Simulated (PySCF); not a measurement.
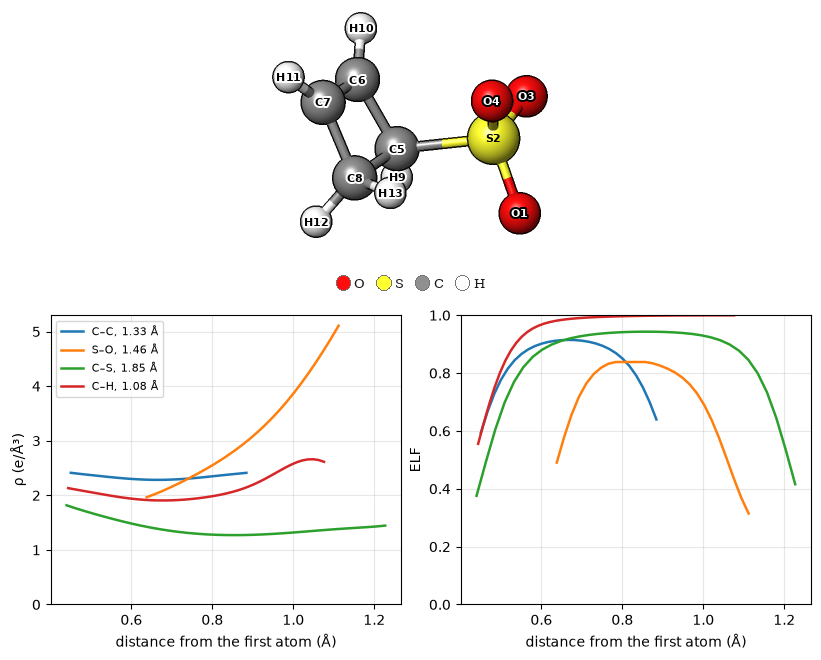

*C4H5O3S (charge −1). Total electron density and ELF along straight lines between neighbouring atoms. The curves leave out the atomic cores. The structure is drawn too.*

Geometry: GFN2-xTB.

Computed with PBE0/def2-SVPD, SCF density, gas phase in PySCF.

The calculation's input:

```
{"job": {"kind": "uv", "xc": "PBE0", "basis": "def2-SVPD", "nstates": 6, "ntriplets": 2}, "charge": -1, "multiplicity": 1}
O      2.507251    -0.677037     0.270310
S      1.584057     0.442753     0.446570
O      2.104793     1.715968    -0.044115
O      0.991880     0.513458     1.777299
C      0.187086     0.036615    -0.699449
C     -0.983044     0.888494    -0.405227
C     -1.660272    -0.089987     0.198855
C     -0.606092    -1.125964    -0.086062
H      0.607568    -0.038905    -1.695906
H     -1.149011     1.941605    -0.550242
H     -2.581612    -0.143588     0.754553
H     -0.890460    -1.922036    -0.776875
H     -0.116533    -1.540888     0.792560
```

Launched as:

```sh
OMP_NUM_THREADS=1 python probes_run.py task.json out
```

Compare the contacts.

Answer. C–C (1.33 Å): the density is about 2.3 e/Å³ at the midpoint; the ELF peaks at about 0.90 between the atoms: a short, multiple covalent bond.
S–O (1.46 Å): ρ is about 2.3 e/Å³ halfway; the ELF peaks at about 0.85 between the atoms (a polar covalent bond).
C–S (1.85 Å): ρ is about 1.3 e/Å³ halfway; the ELF peaks at about 0.95 between the atoms, as expected for a shared electron pair.
C–H (1.08 Å): ρ is about 2 e/Å³ halfway; the ELF climbs to about 1 towards the hydrogen, as it does in any bond to H: a covalent bond by its length.

Timing: the TDDFT PBE0/def2-SVPD run behind this (13 atoms in its input) took 43 s on one thread of Intel Xeon Platinum 8488C, with a peak memory of 0.89 GiB. The host was shared with other jobs, which can slow a run.
